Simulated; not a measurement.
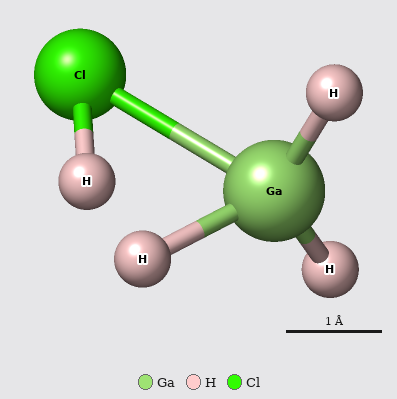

The starting structure (ball-and-stick view, seen at a tilt). Sticks mark near contacts. Bond lengths as drawn: Cl–Ga 2.58 Å, Cl–H 1.48 Å and Ga–H 1.56 to 1.69 Å.

**Molecular dynamics, with input and output: GaH4Cl (part 1 of 5)**

- system: GaH4Cl
- method: RKS PBE-D4/def2-SVP

It belongs to a series of runs on one base structure; here: dynamics from the highest image of the converged band.

Input file
```yaml
crystal:
  periodic: [false, false, false]
  atoms:
    - { symbol: Ga, position_ang: [0.013504, -0.076343, -0.004515] }
    - { symbol: H, position_ang: [0.014882, 0.076639, 1.674853] }
    - { symbol: H, position_ang: [1.440579, 0.131774, -0.610981] }
    - { symbol: H, position_ang: [-1.424085, 0.070924, -0.603736] }
    - { symbol: Cl, position_ang: [0.064898, -2.45654, 0.994319] }
    - { symbol: H, position_ang: [0.039821, -1.139654, 1.65906] }
basis:
  gaussian: { orbitals: def2-SVP }
hamiltonian:
  xc: pbe
  dispersion: d4
md:
  timestep: 0.5
  n_steps: 200
  ensemble: nve
  temperature: 100.0
  initial_velocities: maxwell_boltzmann
  seed: 6560
```

Run as:
```bash
dft run input.yaml --threads 1 --pin off --max-ram 2048MiB --backend cpu --events-out ev --progress --plain --runs-dir out
```

Output
```
Engine: dft, aarch64-unknown-linux-gnu
Functional definition: PBE
  parameter kappa = 0.804
  parameter beta = 0.06672455060314922
  exchange = pbe_x(kappa = kappa, mu = beta*pi^2/3)
  correlation = pbe_c(beta = beta)
782 factors; their error is unknown
mean field evaluation 1: about -64939.6151 eV, gradient 3.1e1 eV
mean field evaluation 2: about -64939.1154 eV, gradient 4.2e1 eV
mean field evaluation 4: about -64941.0149 eV, gradient 1.0e0 eV
mean field evaluation 8: about -64940.9808 eV, gradient 1.5e-2 eV
mean field -64940.98078677 eV, -2386.5370253361 hartree, gradient 4.8e-5 eV, S^2 0.000000; 0 other end points of the search recorded, 0 dependent functions left out
the calculation of the forces begins
reference -64940.98082228 eV, -2386.5370266409 hartree; 26, 26 occupied and 44, 44 virtual orbitals, 782 factors
md step     0: t =     0.00 fs  T =   100.0 K  F+E_penalty+E_count = -64941.07995187 eV  E_kin = 0.051704 eV  conserved = -64941.02824787 eV  (23 SCF iters)
these checks for a lower state are left out or cut short: starts, cluster_reference, orbital_swaps, neighbouring_geometries, increment
782 factors; their error is unknown
mean field evaluation 16: about -64941.0181 eV, gradient 4.0e-4 eV
mean field -64940.98005084 eV, -2386.5369982910 hartree, gradient 8.0e-6 eV, S^2 0.000000; 0 other end points of the search recorded, 0 dependent functions left out
the calculation of the forces begins
reference -64940.98008633 eV, -2386.5369995952 hartree; 26, 26 occupied and 44, 44 virtual orbitals, 782 factors
md step     1: t =     0.50 fs  T =    98.6 K  F+E_penalty+E_count = -64941.07924526 eV  E_kin = 0.051002 eV  conserved = -64941.02824354 eV  (29 SCF iters)
[... from here on the SCF iterations and repeated set-up lines of each step are left out, up to the last step ...]
md step     2: t =     1.00 fs  T =    94.7 K  F+E_penalty+E_count = -64941.07718798 eV  E_kin = 0.048959 eV  conserved = -64941.02822888 eV  (29 SCF iters)
md step     3: t =     1.50 fs  T =    88.6 K  F+E_penalty+E_count = -64941.07401837 eV  E_kin = 0.045813 eV  conserved = -64941.02820543 eV  (29 SCF iters)
md step     4: t =     2.00 fs  T =    81.1 K  F+E_penalty+E_count = -64941.07011281 eV  E_kin = 0.041937 eV  conserved = -64941.02817630 eV  (29 SCF iters)
md step     5: t =     2.50 fs  T =    73.1 K  F+E_penalty+E_count = -64941.06593639 eV  E_kin = 0.037791 eV  conserved = -64941.02814542 eV  (28 SCF iters)
md step     6: t =     3.00 fs  T =    65.5 K  F+E_penalty+E_count = -64941.06198039 eV  E_kin = 0.033863 eV  conserved = -64941.02811723 eV  (29 SCF iters)
md step     7: t =     3.50 fs  T =    59.2 K  F+E_penalty+E_count = -64941.05869384 eV  E_kin = 0.030598 eV  conserved = -64941.02809554 eV  (29 SCF iters)
md step     8: t =     4.00 fs  T =    54.8 K  F+E_penalty+E_count = -64941.05642120 eV  E_kin = 0.028338 eV  conserved = -64941.02808345 eV  (29 SCF iters)
md step     9: t =     4.50 fs  T =    52.7 K  F+E_penalty+E_count = -64941.05535453 eV  E_kin = 0.027272 eV  conserved = -64941.02808249 eV  (28 SCF iters)
md step    10: t =     5.00 fs  T =    53.0 K  F+E_penalty+E_count = -64941.05550912 eV  E_kin = 0.027417 eV  conserved = -64941.02809249 eV  (28 SCF iters)
md step    11: t =     5.50 fs  T =    55.3 K  F+E_penalty+E_count = -64941.05672604 eV  E_kin = 0.028614 eV  conserved = -64941.02811166 eV  (29 SCF iters)
md step    12: t =     6.00 fs  T =    59.1 K  F+E_penalty+E_count = -64941.05870026 eV  E_kin = 0.030563 eV  conserved = -64941.02813698 eV  (28 SCF iters)
md step    13: t =     6.50 fs  T =    63.6 K  F+E_penalty+E_count = -64941.06102860 eV  E_kin = 0.032864 eV  conserved = -64941.02816468 eV  (28 SCF iters)
md step    14: t =     7.00 fs  T =    67.8 K  F+E_penalty+E_count = -64941.06326901 eV  E_kin = 0.035078 eV  conserved = -64941.02819094 eV  (28 SCF iters)
md step    15: t =     7.50 fs  T =    71.2 K  F+E_penalty+E_count = -64941.06500183 eV  E_kin = 0.036789 eV  conserved = -64941.02821252 eV  (28 SCF iters)
md step    16: t =     8.00 fs  T =    72.8 K  F+E_penalty+E_count = -64941.06588369 eV  E_kin = 0.037657 eV  conserved = -64941.02822646 eV  (24 SCF iters)
md step    17: t =     8.50 fs  T =    72.4 K  F+E_penalty+E_count = -64941.06569088 eV  E_kin = 0.037459 eV  conserved = -64941.02823150 eV  (27 SCF iters)
md step    18: t =     9.00 fs  T =    69.9 K  F+E_penalty+E_count = -64941.06434419 eV  E_kin = 0.036117 eV  conserved = -64941.02822680 eV  (28 SCF iters)
md step    19: t =     9.50 fs  T =    65.2 K  F+E_penalty+E_count = -64941.06191835 eV  E_kin = 0.033705 eV  conserved = -64941.02821295 eV  (27 SCF iters)
md step    20: t =    10.00 fs  T =    58.9 K  F+E_penalty+E_count = -64941.05863281 eV  E_kin = 0.030441 eV  conserved = -64941.02819189 eV  (28 SCF iters)
md step    21: t =    10.50 fs  T =    51.6 K  F+E_penalty+E_count = -64941.05482511 eV  E_kin = 0.026659 eV  conserved = -64941.02816586 eV  (28 SCF iters)
md step    22: t =    11.00 fs  T =    44.0 K  F+E_penalty+E_count = -64941.05091174 eV  E_kin = 0.022774 eV  conserved = -64941.02813820 eV  (28 SCF iters)
md step    23: t =    11.50 fs  T =    37.2 K  F+E_penalty+E_count = -64941.04733638 eV  E_kin = 0.019224 eV  conserved = -64941.02811221 eV  (28 SCF iters)
md step    24: t =    12.00 fs  T =    31.8 K  F+E_penalty+E_count = -64941.04451431 eV  E_kin = 0.016423 eV  conserved = -64941.02809146 eV  (28 SCF iters)
md step    25: t =    12.50 fs  T =    28.4 K  F+E_penalty+E_count = -64941.04277684 eV  E_kin = 0.014698 eV  conserved = -64941.02807886 eV  (28 SCF iters)
md step    26: t =    13.00 fs  T =    27.6 K  F+E_penalty+E_count = -64941.04232542 eV  E_kin = 0.014249 eV  conserved = -64941.02807631 eV  (21 SCF iters)
md step    27: t =    13.50 fs  T =    29.2 K  F+E_penalty+E_count = -64941.04320177 eV  E_kin = 0.015117 eV  conserved = -64941.02808434 eV  (21 SCF iters)
md step    28: t =    14.00 fs  T =    33.2 K  F+E_penalty+E_count = -64941.04527937 eV  E_kin = 0.017178 eV  conserved = -64941.02810184 eV  (21 SCF iters)
md step    29: t =    14.50 fs  T =    39.0 K  F+E_penalty+E_count = -64941.04827931 eV  E_kin = 0.020153 eV  conserved = -64941.02812680 eV  (27 SCF iters)
md step    30: t =    15.00 fs  T =    45.7 K  F+E_penalty+E_count = -64941.05180636 eV  E_kin = 0.023651 eV  conserved = -64941.02815569 eV  (27 SCF iters)
md step    31: t =    15.50 fs  T =    52.6 K  F+E_penalty+E_count = -64941.05540318 eV  E_kin = 0.027219 eV  conserved = -64941.02818455 eV  (27 SCF iters)
md step    32: t =    16.00 fs  T =    58.8 K  F+E_penalty+E_count = -64941.05861253 eV  E_kin = 0.030403 eV  conserved = -64941.02820941 eV  (28 SCF iters)
md step    33: t =    16.50 fs  T =    63.5 K  F+E_penalty+E_count = -64941.06103996 eV  E_kin = 0.032813 eV  conserved = -64941.02822698 eV  (28 SCF iters)
md step    34: t =    17.00 fs  T =    66.1 K  F+E_penalty+E_count = -64941.06240740 eV  E_kin = 0.034172 eV  conserved = -64941.02823493 eV  (28 SCF iters)
md step    35: t =    17.50 fs  T =    66.5 K  F+E_penalty+E_count = -64941.06259083 eV  E_kin = 0.034359 eV  conserved = -64941.02823179 eV  (24 SCF iters)
md step    36: t =    18.00 fs  T =    64.6 K  F+E_penalty+E_count = -64941.06163849 eV  E_kin = 0.033420 eV  conserved = -64941.02821845 eV  (28 SCF iters)
md step    37: t =    18.50 fs  T =    61.1 K  F+E_penalty+E_count = -64941.05976252 eV  E_kin = 0.031566 eV  conserved = -64941.02819655 eV  (28 SCF iters)
md step    38: t =    19.00 fs  T =    56.4 K  F+E_penalty+E_count = -64941.05730973 eV  E_kin = 0.029140 eV  conserved = -64941.02816931 eV  (28 SCF iters)
md step    39: t =    19.50 fs  T =    51.4 K  F+E_penalty+E_count = -64941.05471110 eV  E_kin = 0.026571 eV  conserved = -64941.02814051 eV  (28 SCF iters)
md step    40: t =    20.00 fs  T =    47.0 K  F+E_penalty+E_count = -64941.05241965 eV  E_kin = 0.024305 eV  conserved = -64941.02811478 eV  (28 SCF iters)
md step    41: t =    20.50 fs  T =    44.0 K  F+E_penalty+E_count = -64941.05084259 eV  E_kin = 0.022747 eV  conserved = -64941.02809570 eV  (21 SCF iters)
md step    42: t =    21.00 fs  T =    42.9 K  F+E_penalty+E_count = -64941.05028197 eV  E_kin = 0.022196 eV  conserved = -64941.02808584 eV  (21 SCF iters)
md step    43: t =    21.50 fs  T =    44.1 K  F+E_penalty+E_count = -64941.05089185 eV  E_kin = 0.022805 eV  conserved = -64941.02808684 eV  (21 SCF iters)
md step    44: t =    22.00 fs  T =    47.5 K  F+E_penalty+E_count = -64941.05265694 eV  E_kin = 0.024559 eV  conserved = -64941.02809812 eV  (21 SCF iters)
md step    45: t =    22.50 fs  T =    52.8 K  F+E_penalty+E_count = -64941.05539892 eV  E_kin = 0.027281 eV  conserved = -64941.02811783 eV  (28 SCF iters)
md step    46: t =    23.00 fs  T =    59.3 K  F+E_penalty+E_count = -64941.05880536 eV  E_kin = 0.030662 eV  conserved = -64941.02814300 eV  (28 SCF iters)
md step    47: t =    23.50 fs  T =    66.4 K  F+E_penalty+E_count = -64941.06247624 eV  E_kin = 0.034306 eV  conserved = -64941.02817009 eV  (27 SCF iters)
md step    48: t =    24.00 fs  T =    73.1 K  F+E_penalty+E_count = -64941.06597955 eV  E_kin = 0.037784 eV  conserved = -64941.02819553 eV  (27 SCF iters)
md step    49: t =    24.50 fs  T =    78.7 K  F+E_penalty+E_count = -64941.06890815 eV  E_kin = 0.040692 eV  conserved = -64941.02821651 eV  (27 SCF iters)
md step    50: t =    25.00 fs  T =    82.6 K  F+E_penalty+E_count = -64941.07092891 eV  E_kin = 0.042699 eV  conserved = -64941.02823029 eV  (27 SCF iters)
md step    51: t =    25.50 fs  T =    84.3 K  F+E_penalty+E_count = -64941.07182261 eV  E_kin = 0.043587 eV  conserved = -64941.02823529 eV  (27 SCF iters)
md step    52: t =    26.00 fs  T =    83.7 K  F+E_penalty+E_count = -64941.07150874 eV  E_kin = 0.043278 eV  conserved = -64941.02823102 eV  (27 SCF iters)
md step    53: t =    26.50 fs  T =    80.9 K  F+E_penalty+E_count = -64941.07005483 eV  E_kin = 0.041837 eV  conserved = -64941.02821795 eV  (27 SCF iters)
md step    54: t =    27.00 fs  T =    76.3 K  F+E_penalty+E_count = -64941.06767013 eV  E_kin = 0.039473 eV  conserved = -64941.02819733 eV  (24 SCF iters)
md step    55: t =    27.50 fs  T =    70.6 K  F+E_penalty+E_count = -64941.06468414 eV  E_kin = 0.036513 eV  conserved = -64941.02817150 eV  (27 SCF iters)
md step    56: t =    28.00 fs  T =    64.5 K  F+E_penalty+E_count = -64941.06151003 eV  E_kin = 0.033367 eV  conserved = -64941.02814349 eV  (27 SCF iters)
md step    57: t =    28.50 fs  T =    58.9 K  F+E_penalty+E_count = -64941.05859594 eV  E_kin = 0.030479 eV  conserved = -64941.02811671 eV  (28 SCF iters)
md step    58: t =    29.00 fs  T =    54.7 K  F+E_penalty+E_count = -64941.05636887 eV  E_kin = 0.028274 eV  conserved = -64941.02809492 eV  (28 SCF iters)
md step    59: t =    29.50 fs  T =    52.4 K  F+E_penalty+E_count = -64941.05517632 eV  E_kin = 0.027095 eV  conserved = -64941.02808124 eV  (27 SCF iters)
md step    60: t =    30.00 fs  T =    52.5 K  F+E_penalty+E_count = -64941.05523541 eV  E_kin = 0.027158 eV  conserved = -64941.02807779 eV  (27 SCF iters)
md step    61: t =    30.50 fs  T =    55.1 K  F+E_penalty+E_count = -64941.05659789 eV  E_kin = 0.028512 eV  conserved = -64941.02808581 eV  (20 SCF iters)
md step    62: t =    31.00 fs  T =    60.0 K  F+E_penalty+E_count = -64941.05913627 eV  E_kin = 0.031032 eV  conserved = -64941.02810425 eV  (28 SCF iters)
md step    63: t =    31.50 fs  T =    66.6 K  F+E_penalty+E_count = -64941.06255858 eV  E_kin = 0.034428 eV  conserved = -64941.02813061 eV  (28 SCF iters)
md step    64: t =    32.00 fs  T =    74.1 K  F+E_penalty+E_count = -64941.06644799 eV  E_kin = 0.038287 eV  conserved = -64941.02816103 eV  (28 SCF iters)
md step    65: t =    32.50 fs  T =    81.5 K  F+E_penalty+E_count = -64941.07032305 eV  E_kin = 0.042132 eV  conserved = -64941.02819095 eV  (28 SCF iters)
md step    66: t =    33.00 fs  T =    88.0 K  F+E_penalty+E_count = -64941.07370911 eV  E_kin = 0.045493 eV  conserved = -64941.02821611 eV  (27 SCF iters)
md step    67: t =    33.50 fs  T =    92.8 K  F+E_penalty+E_count = -64941.07620839 eV  E_kin = 0.047976 eV  conserved = -64941.02823281 eV  (28 SCF iters)
md step    68: t =    34.00 fs  T =    95.4 K  F+E_penalty+E_count = -64941.07755912 eV  E_kin = 0.049321 eV  conserved = -64941.02823831 eV  (28 SCF iters)
md step    69: t =    34.50 fs  T =    95.6 K  F+E_penalty+E_count = -64941.07767423 eV  E_kin = 0.049443 eV  conserved = -64941.02823096 eV  (28 SCF iters)
md step    70: t =    35.00 fs  T =    93.7 K  F+E_penalty+E_count = -64941.07665792 eV  E_kin = 0.048444 eV  conserved = -64941.02821343 eV  (28 SCF iters)
md step    71: t =    35.50 fs  T =    90.1 K  F+E_penalty+E_count = -64941.07478633 eV  E_kin = 0.046599 eV  conserved = -64941.02818729 eV  (28 SCF iters)
md step    72: t =    36.00 fs  T =    85.7 K  F+E_penalty+E_count = -64941.07247199 eV  E_kin = 0.044315 eV  conserved = -64941.02815653 eV  (24 SCF iters)
md step    73: t =    36.50 fs  T =    81.4 K  F+E_penalty+E_count = -64941.07020281 eV  E_kin = 0.042077 eV  conserved = -64941.02812537 eV  (27 SCF iters)
md step    74: t =    37.00 fs  T =    78.1 K  F+E_penalty+E_count = -64941.06847160 eV  E_kin = 0.040373 eV  conserved = -64941.02809853 eV  (27 SCF iters)
md step    75: t =    37.50 fs  T =    76.6 K  F+E_penalty+E_count = -64941.06770246 eV  E_kin = 0.039622 eV  conserved = -64941.02808006 eV  (27 SCF iters)
md step    76: t =    38.00 fs  T =    77.6 K  F+E_penalty+E_count = -64941.06818688 eV  E_kin = 0.040114 eV  conserved = -64941.02807276 eV  (26 SCF iters)
md step    77: t =    38.50 fs  T =    81.2 K  F+E_penalty+E_count = -64941.07003927 eV  E_kin = 0.041961 eV  conserved = -64941.02807781 eV  (26 SCF iters)
md step    78: t =    39.00 fs  T =    87.2 K  F+E_penalty+E_count = -64941.07317929 eV  E_kin = 0.045085 eV  conserved = -64941.02809436 eV  (26 SCF iters)
md step    79: t =    39.50 fs  T =    95.2 K  F+E_penalty+E_count = -64941.07734502 eV  E_kin = 0.049225 eV  conserved = -64941.02811988 eV  (26 SCF iters)
md step    80: t =    40.00 fs  T =   104.4 K  F+E_penalty+E_count = -64941.08213429 eV  E_kin = 0.053984 eV  conserved = -64941.02815026 eV  (24 SCF iters)
md step    81: t =    40.50 fs  T =   113.9 K  F+E_penalty+E_count = -64941.08706825 eV  E_kin = 0.058887 eV  conserved = -64941.02818091 eV  (23 SCF iters)
md step    82: t =    41.00 fs  T =   122.7 K  F+E_penalty+E_count = -64941.09166471 eV  E_kin = 0.063458 eV  conserved = -64941.02820714 eV  (23 SCF iters)
md step    83: t =    41.50 fs  T =   130.1 K  F+E_penalty+E_count = -64941.09551007 eV  E_kin = 0.067284 eV  conserved = -64941.02822562 eV  (23 SCF iters)
md step    84: t =    42.00 fs  T =   135.5 K  F+E_penalty+E_count = -64941.09831480 eV  E_kin = 0.070081 eV  conserved = -64941.02823403 eV  (23 SCF iters)
md step    85: t =    42.50 fs  T =   138.7 K  F+E_penalty+E_count = -64941.09994631 eV  E_kin = 0.071714 eV  conserved = -64941.02823230 eV  (23 SCF iters)
md step    86: t =    43.00 fs  T =   139.7 K  F+E_penalty+E_count = -64941.10043310 eV  E_kin = 0.072210 eV  conserved = -64941.02822282 eV  (23 SCF iters)
md step    87: t =    43.50 fs  T =   138.7 K  F+E_penalty+E_count = -64941.09993884 eV  E_kin = 0.071733 eV  conserved = -64941.02820630 eV  (23 SCF iters)
md step    88: t =    44.00 fs  T =   136.4 K  F+E_penalty+E_count = -64941.09872737 eV  E_kin = 0.070541 eV  conserved = -64941.02818676 eV  (23 SCF iters)
md step    89: t =    44.50 fs  T =   133.3 K  F+E_penalty+E_count = -64941.09711065 eV  E_kin = 0.068944 eV  conserved = -64941.02816687 eV  (23 SCF iters)
md step    90: t =    45.00 fs  T =   130.1 K  F+E_penalty+E_count = -64941.09540572 eV  E_kin = 0.067257 eV  conserved = -64941.02814911 eV  (22 SCF iters)
md step    91: t =    45.50 fs  T =   127.2 K  F+E_penalty+E_count = -64941.09389936 eV  E_kin = 0.065765 eV  conserved = -64941.02813453 eV  (23 SCF iters)
md step    92: t =    46.00 fs  T =   125.1 K  F+E_penalty+E_count = -64941.09282851 eV  E_kin = 0.064704 eV  conserved = -64941.02812488 eV  (24 SCF iters)
md step    93: t =    46.50 fs  T =   124.3 K  F+E_penalty+E_count = -64941.09236460 eV  E_kin = 0.064246 eV  conserved = -64941.02811837 eV  (24 SCF iters)
md step    94: t =    47.00 fs  T =   124.7 K  F+E_penalty+E_count = -64941.09261465 eV  E_kin = 0.064498 eV  conserved = -64941.02811618 eV  (24 SCF iters)
md step    95: t =    47.50 fs  T =   126.7 K  F+E_penalty+E_count = -64941.09361416 eV  E_kin = 0.065496 eV  conserved = -64941.02811854 eV  (24 SCF iters)
md step    96: t =    48.00 fs  T =   130.0 K  F+E_penalty+E_count = -64941.09532467 eV  E_kin = 0.067200 eV  conserved = -64941.02812445 eV  (23 SCF iters)
md step    97: t =    48.50 fs  T =   134.4 K  F+E_penalty+E_count = -64941.09763748 eV  E_kin = 0.069502 eV  conserved = -64941.02813576 eV  (24 SCF iters)
md step    98: t =    49.00 fs  T =   139.7 K  F+E_penalty+E_count = -64941.10037102 eV  E_kin = 0.072220 eV  conserved = -64941.02815082 eV  (24 SCF iters)
md step    99: t =    49.50 fs  T =   145.3 K  F+E_penalty+E_count = -64941.10328478 eV  E_kin = 0.075116 eV  conserved = -64941.02816847 eV  (23 SCF iters)
md step   100: t =    50.00 fs  T =   150.7 K  F+E_penalty+E_count = -64941.10609610 eV  E_kin = 0.077909 eV  conserved = -64941.02818728 eV  (23 SCF iters)
md step   101: t =    50.50 fs  T =   155.3 K  F+E_penalty+E_count = -64941.10850397 eV  E_kin = 0.080300 eV  conserved = -64941.02820438 eV  (23 SCF iters)
md step   102: t =    51.00 fs  T =   158.6 K  F+E_penalty+E_count = -64941.11022395 eV  E_kin = 0.082005 eV  conserved = -64941.02821919 eV  (22 SCF iters)
md step   103: t =    51.50 fs  T =   160.1 K  F+E_penalty+E_count = -64941.11101839 eV  E_kin = 0.082790 eV  conserved = -64941.02822872 eV  (23 SCF iters)
md step   104: t =    52.00 fs  T =   159.6 K  F+E_penalty+E_count = -64941.11073545 eV  E_kin = 0.082505 eV  conserved = -64941.02823091 eV  (22 SCF iters)
md step   105: t =    52.50 fs  T =   156.9 K  F+E_penalty+E_count = -64941.10934076 eV  E_kin = 0.081117 eV  conserved = -64941.02822412 eV  (23 SCF iters)
md step   106: t =    53.00 fs  T =   152.3 K  F+E_penalty+E_count = -64941.10694162 eV  E_kin = 0.078734 eV  conserved = -64941.02820806 eV  (23 SCF iters)
md step   107: t =    53.50 fs  T =   146.2 K  F+E_penalty+E_count = -64941.10379454 eV  E_kin = 0.075611 eV  conserved = -64941.02818350 eV  (22 SCF iters)
md step   108: t =    54.00 fs  T =   139.5 K  F+E_penalty+E_count = -64941.10029163 eV  E_kin = 0.072139 eV  conserved = -64941.02815277 eV  (23 SCF iters)
md step   109: t =    54.50 fs  T =   133.1 K  F+E_penalty+E_count = -64941.09692063 eV  E_kin = 0.068800 eV  conserved = -64941.02812014 eV  (23 SCF iters)
md step   110: t =    55.00 fs  T =   127.9 K  F+E_penalty+E_count = -64941.09419780 eV  E_kin = 0.066107 eV  conserved = -64941.02809101 eV  (23 SCF iters)
md step   111: t =    55.50 fs  T =   124.8 K  F+E_penalty+E_count = -64941.09258258 eV  E_kin = 0.064512 eV  conserved = -64941.02807104 eV  (23 SCF iters)
md step   112: t =    56.00 fs  T =   124.4 K  F+E_penalty+E_count = -64941.09238890 eV  E_kin = 0.064324 eV  conserved = -64941.02806482 eV  (23 SCF iters)
md step   113: t =    56.50 fs  T =   127.0 K  F+E_penalty+E_count = -64941.09371429 eV  E_kin = 0.065640 eV  conserved = -64941.02807438 eV  (24 SCF iters)
md step   114: t =    57.00 fs  T =   132.1 K  F+E_penalty+E_count = -64941.09640766 eV  E_kin = 0.068309 eV  conserved = -64941.02809872 eV  (23 SCF iters)
```

The PBE-D4/def2-SVP dynamics run behind this (6 atoms in its input) took 4.8 min (wall time) on one thread of Arm Neoverse V1, with a peak memory of 0.11 GiB. The host was shared, so the time is rough. The program was a development build.
